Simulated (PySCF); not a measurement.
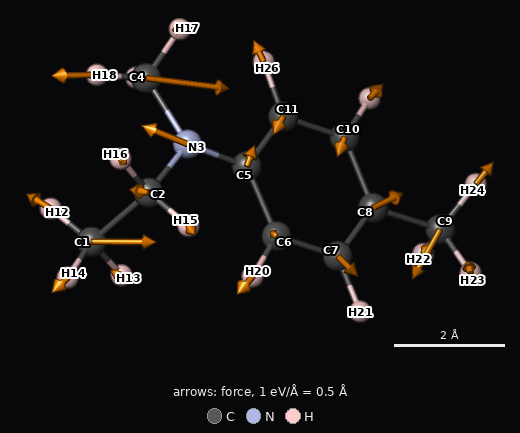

Starting geometry of C10H15N with the computed forces as orange arrows. A ball-and-stick model, seen from a free direction.

The start comes from GFN2-xTB. Its atoms were then displaced at random by about 0.01 Å.

Theory: PBE0-D3(BJ)/def2-SVP geometry optimisation, gas phase (PySCF). 

Is this structure relaxed? If not, where do the atoms go?

It isn't relaxed: the largest force vector, on a C atom, is 3.36 eV/Å. The final displacements have little in common with the starting forces (cosine between the two patterns 0.21). After 9 geometry steps the energy has fallen by 7.29 kcal/mol. The atom that moves furthest after the best rigid fit is an H atom (0.18 Å). Largest moves by element: H 0.18 Å, C 0.11 Å, N 0.06 Å. Some distances before and after: C–H 1.046 → 1.098 Å, C–H 1.065 → 1.101 Å, C–N 1.470 → 1.437 Å, C–C 1.555 → 1.524 Å. Among the angles between lasting bonds that change: C–N–C 114.1° → 118.4°, H–C–H 111.7° → 107.6°, C–C–H 107.1° → 111.0°.

Run time: the PBE0-D3(BJ)/def2-SVP geometry optimisation behind this (26 atoms in its input) took 6.4 min on 2 threads of AMD EPYC, with a peak memory of 1.2 GiB. The host was shared with other jobs, which can slow a run.
